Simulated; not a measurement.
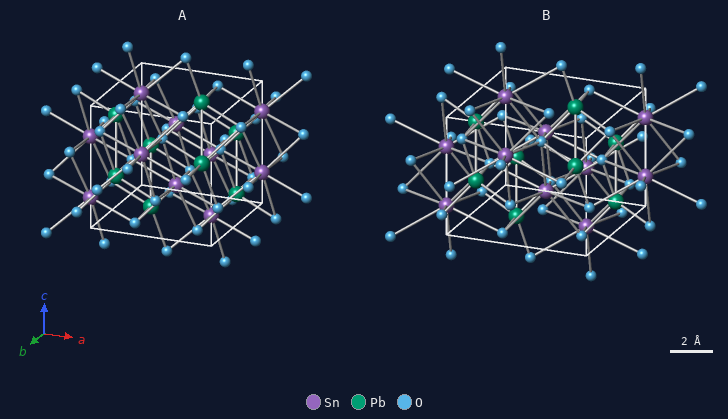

Two geometries of crystalline SnPbO₂ (built on the NaAlTe2-140 type type), drawn at one scale. One is the start of a relaxation, the other its converged end. Style: ball-and-stick. Shown: the conventional cell (2 times the calculation's cell), from a free direction. Lengths and directions refer to the drawn axes.

All numbers below come from DFT, PBEsol, plane waves, PAW. Set-up: plane-wave cutoff 420 eV; k-point mesh 4 × 4 × 4; occupations fermi dirac; smearing width 0.03 eV; no spin polarisation; cell and atoms relaxed; force threshold 0.01 eV/Å; at most 120 steps.

> Which of the two is the end point?

Structure A is the relaxed one. The largest moves relative to the cell, 0.51 Å, are those of O atoms. Sn and Pb stay in place. The drawn cell changes as follows: a = b 7.274 → 6.271 Å (−13.8 %), c 6.029 → 6.259 Å (+3.8 %); the volume changes by −22.8 %. Near-neighbour distances that change, for instance: O–Sn 3.086 → 2.720 Å, O–Pb 2.326 → 2.566 Å, Pb–Pb 3.015 → 3.129 Å. Among the angles between lasting bonds that change: O–Pb–O 99.2° → 104.8°, Pb–O–Pb 80.8° → 75.2°, O–Pb–O 114.8° → 111.8°. The space group stays I4/mcm (No. 140). After 8 accepted moves (10 points after the start) the energy has fallen by 2.283 eV per cell of the calculation. Largest force component: 0.059 eV/Å at the start, under 0.0001 eV/Å at the end. Pressure: −5.29 GPa at the start and 0.00 GPa at the end. The SCF was repeated twice at an unchanged geometry on a basis and grid sized afresh for the cell, which shifted the energy by 20.7 meV per cell of the calculation at most.

The PBEsol relaxation behind this (8 atoms in its input) took 19 s (wall time) on 4 threads of Arm Neoverse V1, with a peak memory of 0.55 GiB. The command was `dft run input.yaml --threads 4 --pin off --max-ram 4608MiB --backend cpu --events-out ev --progress --plain --runs-dir out`. The host was shared, so the time is rough. The program was a development build.
